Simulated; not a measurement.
# AlH7N2O (built from SMILES [H][H].[NH2][Al]([NH2])[OH]): search for a transition state

Is there a first-order saddle for this four-centre ligand exchange, which should form Al1–H6, O2–H5 and break Al1–O2, H5–H6, and which two structures does it connect?

Computed with an electronic-structure code, Gaussian basis. Level: PBE0-D4, def2-SVP first, then def2-TZVP.

152 further runs of the same task are left out: 152 set aside as unsound or not needed. Runs told in other sessions of the task aren't counted.

## 1. The starting structure

The guess: 11 atoms, charge 0, spin multiplicity 1.

Atoms are counted from 1 here; the program's logs count them from 0.

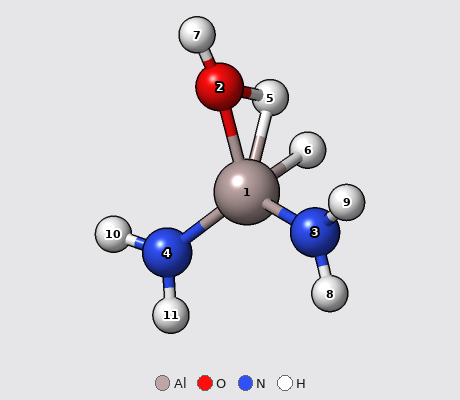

As it starts; aluminium light grey, oxygen red, nitrogen blue, hydrogen white; atoms are numbered from 1 in the order of the file.

Coordinates:

| atom | x (Å) | y (Å) | z (Å) |
| --- | --- | --- | --- |
| Al1 | -0.0543 | -0.0429 | -0.0210 |
| O2 | 0.2392 | 1.6606 | -0.3266 |
| N3 | 1.0124 | -1.1322 | -0.9495 |
| N4 | -0.6172 | -0.3911 | 1.6368 |
| H5 | -0.7902 | 1.2386 | -0.8540 |
| H6 | -1.4351 | 0.2640 | -0.9787 |
| H7 | 0.5797 | 2.5523 | -0.3721 |
| H8 | 1.0426 | -2.1277 | -0.7869 |
| H9 | 1.6494 | -0.9295 | -1.7069 |
| H10 | -0.9147 | 0.2391 | 2.3678 |
| H11 | -0.7118 | -1.3313 | 1.9911 |

Distances that are to change: Al1–H6 1.71 Å, O2–H5 1.23 Å, Al1–O2 1.76 Å, H5–H6 1.18 Å.

## 2. Constrained relaxation of the guess

File hold/in.yaml:

```yaml
crystal:
  periodic: [false, false, false]
  atoms:
    - {symbol: Al, position_ang: [-0.054300, -0.042900, -0.021000]}
    - {symbol: O, position_ang: [0.239200, 1.660600, -0.326600]}
    - {symbol: N, position_ang: [1.012400, -1.132200, -0.949500]}
    - {symbol: N, position_ang: [-0.617200, -0.391100, 1.636800]}
    - {symbol: H, position_ang: [-0.790200, 1.238600, -0.854000]}
    - {symbol: H, position_ang: [-1.435100, 0.264000, -0.978700]}
    - {symbol: H, position_ang: [0.579700, 2.552300, -0.372100]}
    - {symbol: H, position_ang: [1.042600, -2.127700, -0.786900]}
    - {symbol: H, position_ang: [1.649400, -0.929500, -1.706900]}
    - {symbol: H, position_ang: [-0.914700, 0.239100, 2.367800]}
    - {symbol: H, position_ang: [-0.711800, -1.331300, 1.991100]}
basis:
  gaussian: {orbitals: def2-SVP}
hamiltonian: {xc: pbe0, dispersion: d4}
relax: {f_tol: 0.04, max_steps: 150, escape_saddle: false, constraints: [{distance: [0, 5]}, {distance: [1, 4]}, {distance: [0, 1]}, {distance: [4, 5]}]}
```

Run with:

```sh
$ dft run in.yaml --threads 4 --pin off --events-out ev --progress --plain --max-ram 9574MiB
```

After this run come: Force constants to start from; Saddle search in the small basis; Saddle search in triple zeta; Vibrations at the point found; Relaxing after a step of 0.30 Å one way along the mode; Relaxing after a step of 0.30 Å the other way along the mode.

What does the calculation give? Wanted: imaginary mode; barrier from the start side; barrier from the end side; energy of the step; pairs that change; zero-point energy at the saddle.

The runs gave:

| quantity | value |
| --- | --- |
| imaginary mode | 1148i cm⁻¹ |
| barrier from the start side | 1.042 eV |
| barrier from the end side | 0.607 eV |
| energy of the step | +0.436 eV |
| pairs that change | Al1–H6 formed, O2–H5 formed, Al1–O2 loosened, H5–H6 broken |
| zero-point energy at the saddle | 2.155 eV |

One imaginary mode, 1148i cm⁻¹, makes this a first-order saddle. The two relaxations end on the structures that were planned. A bond meant to break is only loosened at the end: the products stay bound as an adduct. At PBE0-D4/def2-TZVP the electronic barrier is 1.042 eV, about 41 kT at 298 K, and the step runs 0.436 eV uphill. The barrier is thin enough for tunnelling; the leading (Wigner) term alone is a factor of 2.3 at 298 K. A step off the saddle overshot and began above it in energy, so the link to its end is likely but not proven. Lower complexes than these ends may exist.

Cost: 160 of the runs behind this (inputs of 2 to 11 atoms) took 0.15 s to 3.9 min of wall time each (median 3.4 s), on 4 threads of Intel Xeon at 2.5 GHz. Among them: PBE0-D4/def2-SVP (5 runs, 11 atoms), 1.3 s to 2 min each; PBE0-D4/def2-TZVP relaxation (4 runs, 2 to 9 atoms), 0.3 to 29 s each; PBE0-D4/def2-TZVP vibrational analysis (7 runs, 2 to 11 atoms), 0.5 s to 3.9 min each; PBE0-D4/def2-TZVP (2 runs, 11 atoms), 1.7 to 2.4 min each. The times give a sense of scale, and aren't a controlled comparison. The hosts were shared, so the times are rough. The program was a development build.
